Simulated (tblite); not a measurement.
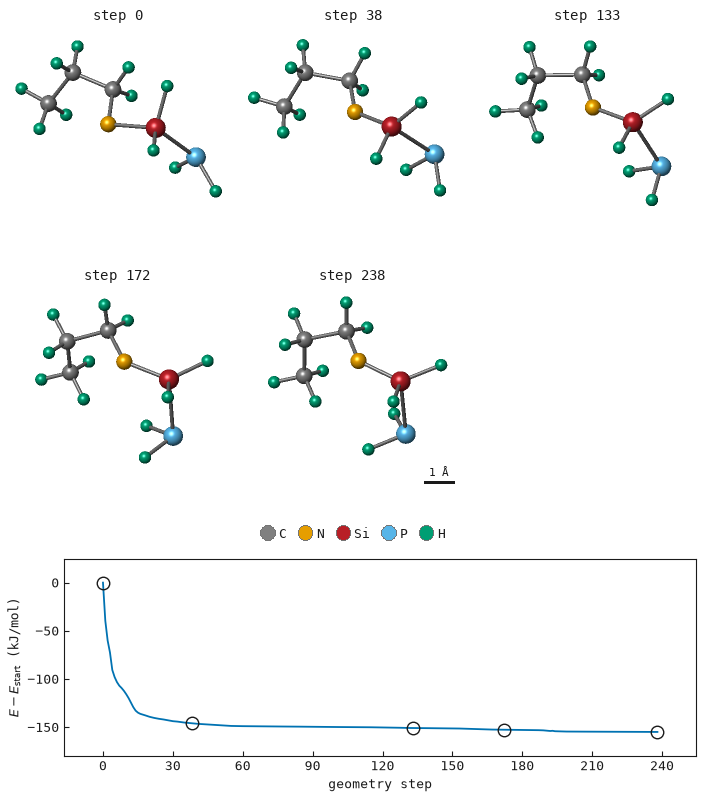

Frames of a relaxation of C₃H₁₁NPSi (multiplicity 2), marked on the history of the run. Style: ball-and-stick. Shown from a free direction.

Method: tblite, GFN2-xTB geometry optimisation, gas phase. 

Question: Describe the path.

Answer: Over 238 geometry steps the energy falls by 155.0 kJ/mol. The largest move after the best rigid fit is that of an H atom, 2.81 Å. Largest moves by element: H 2.81 Å, P 1.02 Å, N 1.00 Å, C 0.82 Å, Si 0.40 Å. Some distances before and after: N–Si 1.805 → 1.649 Å, P–Si 2.216 → 2.327 Å, H–P 1.448 → 1.383 Å, C–H 1.132 → 1.088 Å. Among the angles between lasting bonds that change: C–N–Si 103.1° → 137.1°, N–Si–H 103.9° → 128.4°, H–P–H 110.7° → 92.6°. Among other motions, groups turn about C–N by about 50°. From step 0 to 38: an H atom moves most (1.02 Å), energy −146.0 kJ/mol. From step 38 to 133: an H atom moves most (0.89 Å), energy −4.90 kJ/mol. From step 133 to 172: an H atom moves most (1.29 Å), energy −1.76 kJ/mol. From step 172 to 238: H atoms move most (0.69 Å), energy −2.30 kJ/mol.

```json
{"step": "0", "E − E(0), kJ/mol": "0.00"}
{"step": "1", "E − E(0), kJ/mol": "-39.64"}
{"step": "2", "E − E(0), kJ/mol": "-60.09"}
{"step": "3", "E − E(0), kJ/mol": "-72.49"}
{"step": "4", "E − E(0), kJ/mol": "-90.67"}
{"step": "5", "E − E(0), kJ/mol": "-98.03"}
{"step": "6", "E − E(0), kJ/mol": "-103.25"}
{"step": "7", "E − E(0), kJ/mol": "-106.94"}
{"step": "8", "E − E(0), kJ/mol": "-109.40"}
{"step": "9", "E − E(0), kJ/mol": "-112.34"}
{"step": "10", "E − E(0), kJ/mol": "-115.87"}
{"step": "22", "E − E(0), kJ/mol": "-140.41"}
{"step": "34", "E − E(0), kJ/mol": "-144.94"}
{"step": "46", "E − E(0), kJ/mol": "-147.38"}
{"step": "58", "E − E(0), kJ/mol": "-148.89"}
{"step": "70", "E − E(0), kJ/mol": "-149.21"}
{"step": "82", "E − E(0), kJ/mol": "-149.40"}
{"step": "94", "E − E(0), kJ/mol": "-149.73"}
{"step": "106", "E − E(0), kJ/mol": "-149.91"}
{"step": "118", "E − E(0), kJ/mol": "-150.19"}
{"step": "130", "E − E(0), kJ/mol": "-150.76"}
{"step": "142", "E − E(0), kJ/mol": "-151.08"}
{"step": "154", "E − E(0), kJ/mol": "-151.47"}
{"step": "166", "E − E(0), kJ/mol": "-152.42"}
{"step": "178", "E − E(0), kJ/mol": "-152.86"}
{"step": "190", "E − E(0), kJ/mol": "-153.55"}
{"step": "202", "E − E(0), kJ/mol": "-154.60"}
{"step": "214", "E − E(0), kJ/mol": "-154.69"}
{"step": "226", "E − E(0), kJ/mol": "-154.78"}
{"step": "238", "E − E(0), kJ/mol": "-154.95"}
```

Run time: the GFN2-xTB geometry optimisation behind this (17 atoms in its input) took 2.7 s of wall time on one thread of Arm Neoverse N1, with a peak memory of 0.18 GiB. The host was shared with other jobs, which can slow a run.
